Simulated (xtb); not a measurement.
Geometry relaxation, with input and output: C$_{2}$H$_{4}$ClF$_{3}$OSi (part 1 of 4)

- system: C$_{2}$H$_{4}$ClF$_{3}$OSi, SMILES CO[SiH](Cl)C(F)(F)F
- method: GFN2-xTB (xtb 6.7.1)

The geometry: force field.

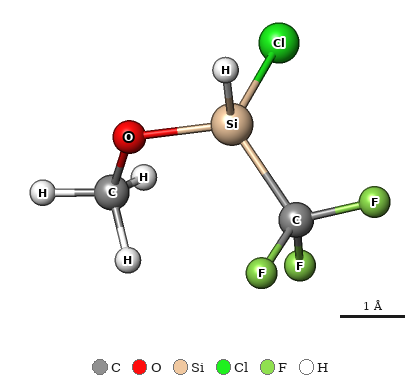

*The structure as given in the input (ball-and-stick view, seen at a tilt).*

Bond lengths as drawn: Cl–Si 2.10 Å, C–F 1.31 to 1.38 Å, C–H 1.02 to 1.15 Å, C–O 1.43 Å, C–Si 1.82 Å, H–Si 1.49 Å and O–Si 1.70 Å.

Input (struc.tmol)
```
$coord
      3.187590027019      1.517450078074      0.311615837951  c
      1.522741311223      0.541217562093      2.193405112853  o
     -0.937115185202     -1.321674451563      1.300887464192  si
      0.947697651500     -4.739433120561      0.575232632336  cl
     -2.825518501540     -0.277222822483     -1.366460960717  c
     -3.963511573790      2.018983391550     -0.849053947794  f
     -1.391405345562      0.068030140487     -3.463112095989  f
     -4.625482635246     -1.893694549487     -1.915804345146  f
      4.001306096283      0.165162063292     -0.781212779920  h
      4.598459551664      2.685867740931      1.263470886925  h
      2.010101678764      2.905642889225     -0.875699086152  h
     -2.379354163516     -1.774641803636      3.671359914923  h
$end
```

File xtb.inp
```
$chrg 0
$spin 0
$end
```

Run on 1 thread of AMD EPYC (Zen 5), 64 GiB of memory available, shared host.

Run as:
```bash
xtb struc.tmol --json --input xtb.inp -o --parallel 1 > run.log
```

The program's output
```
* xtb version 6.7.1
   ID    Z sym.   atoms
    1    6 c      1, 5
    2    8 o      2
    3   14 si     3
    4   17 cl     4
    5    9 f      6-8
    6    1 h      9-12

           -------------------------------------------------
          |                Calculation Setup                |
           -------------------------------------------------

          program call               : xtb struc.tmol --json --input xtb.inp -o --parallel 1
          coordinate file            : struc.tmol
          omp threads                :                     1

           -------------------------------------------------
          |                 G F N 2 - x T B                 |
           -------------------------------------------------

      * Hamiltonian:
        H0-scaling (s, p, d)           1.850000    2.230000    2.230000
        zeta-weighting                 0.500000
      * Dispersion:
        s8                             2.700000
        a1                             0.520000
        a2                             5.000000
        s9                             5.000000
      * Repulsion:
        kExp                           1.500000    1.000000
        rExp                           1.000000
      * Coulomb:
        alpha                          2.000000
        third order                    shell-resolved
        anisotropic                    true
        a3                             3.000000
        a5                             4.000000
        cn-shift                       1.200000
        cn-exp                         4.000000
        max-rad                        5.000000

          ...................................................
          :                      SETUP                      :
          :.................................................:
          :  # basis functions                  48          :
          :  # atomic orbitals                  46          :
          :  # shells                           22          :
          :  # electrons                        50          :
          :  max. iterations                   250          :
          :  Hamiltonian                  GFN2-xTB          :
          :  restarted?                      false          :
          :  GBSA solvation                  false          :
          :  PC potential                    false          :
          :  electronic temp.          300.0000000     K    :
          :  accuracy                    1.0000000          :
          :  -> integral cutoff          0.2500000E+02      :
          :  -> integral neglect         0.1000000E-07      :
          :  -> SCF convergence          0.1000000E-05 Eh   :
          :  -> wf. convergence          0.1000000E-03 e    :
          :  Broyden damping             0.4000000          :
          :  net charge                          0          :
          :  unpaired electrons                  0          :
          ...................................................

 iter      E             dE          RMSdq      gap      omega  full diag
   1    -30.9113203 -0.309113E+02  0.651E+00    6.35       0.0  T
   2    -31.0424207 -0.131100E+00  0.389E+00    5.39       1.0  T
   3    -31.0525865 -0.101659E-01  0.233E+00    5.90       1.0  T
   4    -31.0478487  0.473778E-02  0.116E+00    5.22       1.0  T
   5    -31.0558337 -0.798492E-02  0.460E-01    5.61       1.0  T
   6    -31.0558354 -0.173574E-05  0.154E-01    5.67       1.0  T
   7    -31.0559680 -0.132572E-03  0.873E-02    5.63       1.0  T
   8    -31.0559796 -0.116294E-04  0.318E-02    5.62       1.0  T
   9    -31.0559828 -0.315151E-05  0.174E-02    5.62       1.7  T
  10    -31.0559836 -0.852606E-06  0.948E-03    5.62       3.0  T
  11    -31.0559839 -0.323780E-06  0.287E-03    5.62      10.1  T
  12    -31.0559840 -0.198556E-07  0.185E-03    5.62      15.6  T
  13    -31.0559840 -0.116180E-07  0.115E-03    5.62      25.2  T
  14    -31.0559840 -0.545354E-08  0.650E-04    5.62      44.4  T
  15    -31.0559840 -0.129822E-08  0.202E-04    5.62     143.1  T

   *** convergence criteria satisfied after 15 iterations ***

         #    Occupation            Energy/Eh            Energy/eV
      -------------------------------------------------------------
         1        2.0000           -1.0721755             -29.1754
       ...           ...                  ...                  ...
        19        2.0000           -0.5410767             -14.7234
        20        2.0000           -0.4896819             -13.3249
        21        2.0000           -0.4814146             -13.1000
        22        2.0000           -0.4748293             -12.9208
        23        2.0000           -0.4588633             -12.4863
        24        2.0000           -0.4531585             -12.3311
        25        2.0000           -0.4494200             -12.2293 (HOMO)
        26                         -0.2429414              -6.6108 (LUMO)
        27                         -0.2193226              -5.9681
        28                         -0.1824860              -4.9657
        29                         -0.1094252              -2.9776
        30                         -0.0721764              -1.9640
       ...                                ...                  ...
        46                          0.6341083              17.2550
      -------------------------------------------------------------
                  HL-Gap            0.2064787 Eh            5.6186 eV
             Fermi-level           -0.3461807 Eh           -9.4201 eV

 SCC (total)                   0 d,  0 h,  0 min,  0.007 sec
 SCC setup                      ...        0 min,  0.000 sec (  0.958%)
 Dispersion                     ...        0 min,  0.000 sec (  0.513%)
 classical contributions        ...        0 min,  0.000 sec (  0.206%)
 integral evaluation            ...        0 min,  0.001 sec ( 13.505%)
 iterations                     ...        0 min,  0.004 sec ( 57.856%)
 molecular gradient             ...        0 min,  0.002 sec ( 26.117%)
 printout                       ...        0 min,  0.000 sec (  0.723%)

         :::::::::::::::::::::::::::::::::::::::::::::::::::::
         ::                     SUMMARY                     ::
         :::::::::::::::::::::::::::::::::::::::::::::::::::::
         :: total energy             -30.923156486972 Eh    ::
         :: gradient norm              0.171151201683 Eh/a0 ::
         :: HOMO-LUMO gap              5.618571262376 eV    ::
         ::.................................................::
         :: SCC energy               -31.055961053788 Eh    ::
         :: -> isotropic ES            0.079558580443 Eh    ::
         :: -> anisotropic ES          0.002758973042 Eh    ::
         :: -> anisotropic XC         -0.016947767303 Eh    ::
         :: -> dispersion             -0.008795694486 Eh    ::
         :: repulsion energy           0.132804566816 Eh    ::
         :: add. restraining           0.000000000000 Eh    ::
         :: total charge              -0.000000000000 e     ::
         :::::::::::::::::::::::::::::::::::::::::::::::::::::

      -----------------------------------------------------------
     |                   =====================                   |
     |                        A N C O P T                        |
     |                   =====================                   |
     |               Approximate Normal Coordinate               |
     |                Rational Function Optimizer                |
      -----------------------------------------------------------
      -----------------------------------------------------------
     |                   =====================                   |
     |                        A N C O P T                        |
     |                   =====================                   |
     |               Approximate Normal Coordinate               |
     |                Rational Function Optimizer                |
      -----------------------------------------------------------

          ...................................................
          :                      SETUP                      :
          :.................................................:
          :   optimization level            normal          :
          :   max. optcycles                   200          :
          :   ANC micro-cycles                  20          :
          :   degrees of freedom                30          :
          :.................................................:
          :   RF solver                   davidson          :
          :   write xtbopt.log                true          :
          :   linear?                        false          :
          :   energy convergence         0.5000000E-05 Eh   :
          :   grad. convergence          0.1000000E-02 Eh/α :
          :   maxmium RF displ.          1.0000000          :
          :   Hlow (freq-cutoff)         0.1000000E-01      :
          :   Hmax (freq-cutoff)         5.0000000          :
          :   S6 in model hess.         20.0000000          :
          ...................................................

generating ANC from exact Hessian ...
Using Lindh-Hessian (1995)
 Shifting diagonal of input Hessian by    7.4120769983218220E-003
 Lowest  eigenvalues of input Hessian
    0.000000    0.000000    0.000000    0.000000    0.000000    0.000000
    0.010000    0.013036    0.013284    0.013787    0.015589    0.021986
    0.031574    0.037444    0.044206    0.075708    0.080029    0.098647
 Highest eigenvalues
    1.067224    1.297566    1.389883    1.554042    1.578125    1.758830

........................................................................
.............................. CYCLE    1 ..............................
........................................................................

 iter      E             dE          RMSdq      gap      omega  full diag
   1    -31.0559840 -0.310560E+02  0.600E-05    5.62       0.0  T
   2    -31.0559840 -0.100080E-10  0.265E-05    5.62    1088.9  T
   3    -31.0559840 -0.531841E-11  0.187E-05    5.62    1544.9  T
     SCC iter.                  ...        0 min,  0.001 sec
     gradient                   ...        0 min,  0.002 sec
 * total energy  :   -30.9231565 Eh     change       -0.1652438E-09 Eh
   gradient norm :     0.1711520 Eh/α   predicted     0.0000000E+00 (-100.00%)
   displ. norm   :     0.3148608 α      lambda       -0.3407586E-01
   maximum displ.:     0.1463062 α      in ANC's #20, #8, #5, ...

........................................................................
.............................. CYCLE    2 ..............................
........................................................................

 iter      E             dE          RMSdq      gap      omega  full diag
   1    -31.0704850 -0.310705E+02  0.974E-01    6.14       0.0  T
   2    -31.0709295 -0.444501E-03  0.575E-01    6.23       1.0  T
   3    -31.0709242  0.529289E-05  0.290E-01    6.15       1.0  T
   4    -31.0709943 -0.700844E-04  0.124E-01    6.21       1.0  T
   5    -31.0710528 -0.585368E-04  0.511E-02    6.18       1.0  T
   6    -31.0710569 -0.406559E-05  0.247E-02    6.19       1.2  T
   7    -31.0710580 -0.106187E-05  0.115E-02    6.19       2.5  T
   8    -31.0710583 -0.356397E-06  0.597E-03    6.19       4.8  T
   9    -31.0710584 -0.132157E-06  0.159E-03    6.19      18.2  T
  10    -31.0710584 -0.498860E-08  0.759E-04    6.19      38.0  T
  11    -31.0710584 -0.840725E-09  0.360E-04    6.19      80.2  T
     SCC iter.                  ...        0 min,  0.003 sec
     gradient                   ...        0 min,  0.002 sec
 * total energy  :   -30.9462053 Eh     change       -0.2304876E-01 Eh
   gradient norm :     0.0733631 Eh/α   predicted    -0.1872702E-01 ( -18.75%)
   displ. norm   :     0.2376532 α      lambda       -0.9468200E-02
   maximum displ.:     0.1057828 α      in ANC's #8, #4, #20, ...

........................................................................
.............................. CYCLE    3 ..............................
........................................................................

 iter      E             dE          RMSdq      gap      omega  full diag
   1    -31.0804461 -0.310804E+02  0.606E-01    6.26       0.0  T
   2    -31.0806309 -0.184749E-03  0.390E-01    6.27       1.0  T
   3    -31.0806386 -0.770977E-05  0.192E-01    6.22       1.0  T
   4    -31.0806540 -0.154216E-04  0.771E-02    6.25       1.0  T
   5    -31.0806709 -0.168651E-04  0.385E-02    6.23       1.0  T
   6    -31.0806739 -0.301018E-05  0.187E-02    6.24       1.5  T
   7    -31.0806744 -0.588849E-06  0.712E-03    6.24       4.1  T
   8    -31.0806746 -0.106089E-06  0.467E-03    6.24       6.2  T
   9    -31.0806746 -0.876359E-07  0.153E-03    6.24      18.9  T
  10    -31.0806746 -0.671833E-08  0.654E-04    6.24      44.1  T
  11    -31.0806747 -0.771937E-09  0.387E-04    6.24      74.5  T
     SCC iter.                  ...        0 min,  0.003 sec
     gradient                   ...        0 min,  0.002 sec
 * total energy  :   -30.9521500 Eh     change       -0.5944759E-02 Eh
   gradient norm :     0.0276917 Eh/α   predicted    -0.5001478E-02 ( -15.87%)
   displ. norm   :     0.2624256 α      lambda       -0.2381603E-02
   maximum displ.:     0.1773296 α      in ANC's #4, #8, #2, ...

........................................................................
.............................. CYCLE    4 ..............................
........................................................................

 iter      E             dE          RMSdq      gap      omega  full diag
   1    -31.0807350 -0.310807E+02  0.474E-01    6.14       0.0  T
   2    -31.0808260 -0.909349E-04  0.334E-01    6.14       1.0  T
   3    -31.0808344 -0.845152E-05  0.145E-01    6.12       1.0  T
   4    -31.0808425 -0.804434E-05  0.479E-02    6.14       1.0  T
   5    -31.0808506 -0.811934E-05  0.299E-02    6.13       1.0  T
   6    -31.0808519 -0.131295E-05  0.234E-02    6.14       1.2  T
   7    -31.0808539 -0.201679E-05  0.154E-02    6.13       1.9  T
   8    -31.0808548 -0.889396E-06  0.614E-03    6.13       4.7  T
   9    -31.0808550 -0.141341E-06  0.241E-03    6.13      12.0  T
  10    -31.0808550 -0.126094E-07  0.126E-03    6.13      22.8  T
  11    -31.0808550 -0.422044E-08  0.541E-04    6.13      53.3  T
  12    -31.0808550 -0.115149E-08  0.224E-04    6.13     128.6  T
     SCC iter.                  ...        0 min,  0.003 sec
     gradient                   ...        0 min,  0.002 sec
 * total energy  :   -30.9534628 Eh     change       -0.1312821E-02 Eh
   gradient norm :     0.0124221 Eh/α   predicted    -0.1272812E-02 (  -3.05%)
   displ. norm   :     0.1809474 α      lambda       -0.8686408E-03
   maximum displ.:     0.1092660 α      in ANC's #4, #5, #7, ...

........................................................................
.............................. CYCLE    5 ..............................
........................................................................

 iter      E             dE          RMSdq      gap      omega  full diag
   1    -31.0836436 -0.310836E+02  0.250E-01    6.11       0.0  T
   2    -31.0836608 -0.171798E-04  0.178E-01    6.11       1.0  T
   3    -31.0836591  0.165514E-05  0.674E-02    6.10       1.0  T
   4    -31.0836640 -0.486142E-05  0.301E-02    6.11       1.0  T
   5    -31.0836667 -0.270732E-05  0.161E-02    6.10       1.8  T
   6    -31.0836672 -0.548046E-06  0.112E-02    6.10       2.6  T
   7    -31.0836675 -0.310423E-06  0.585E-03    6.11       4.9  T
   8    -31.0836677 -0.127977E-06  0.344E-03    6.11       8.4  T
   9    -31.0836677 -0.614866E-07  0.627E-04    6.11      46.0  T
  10    -31.0836677 -0.343736E-09  0.418E-04    6.11      69.0  T
     SCC iter.                  ...        0 min,  0.003 sec
     gradient                   ...        0 min,  0.002 sec
 * total energy  :   -30.9539540 Eh     change       -0.4911969E-03 Eh
   gradient norm :     0.0121993 Eh/α   predicted    -0.4485428E-03 (  -8.68%)
   displ. norm   :     0.1487734 α      lambda       -0.3872283E-03
   maximum displ.:     0.1182590 α      in ANC's #4, #9, #5, ...

........................................................................
.............................. CYCLE    6 ..............................
........................................................................
```

Timing: the xtb run behind this (12 atoms in its input) needed 0.13 s (wall time) on one thread of AMD EPYC 9R45 (Zen 5). The machine was shared with other jobs, which can slow a run.
